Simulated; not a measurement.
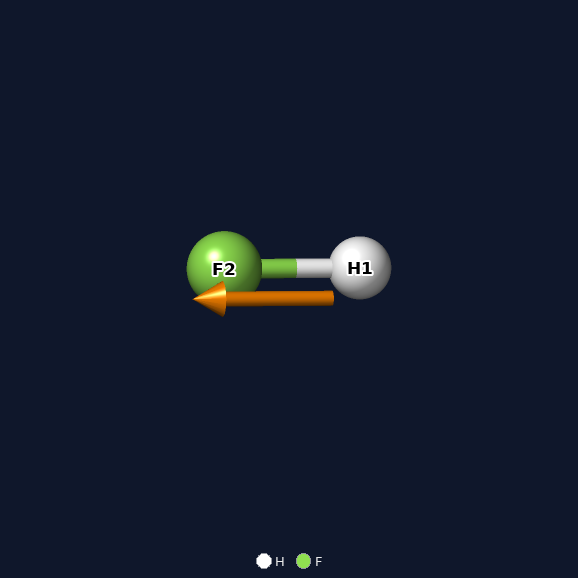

The arrows show one normal mode. Harmonic vibrations computed with RKS PBE0-D4/def2-TZVP at a stationary point of the same level.

Q: Describe the motion.

A: Mostly F–H stretching.

Q: Estimate its harmonic wavenumber.

A: 4153 cm⁻¹; it is mode 1 of 1 counted from the lowest.

Cost: the PBE0-D4/def2-TZVP vibrational analysis behind this (2 atoms in its input) took 0.8 s (wall time) on 4 threads (processor not recorded). The program was a development build.
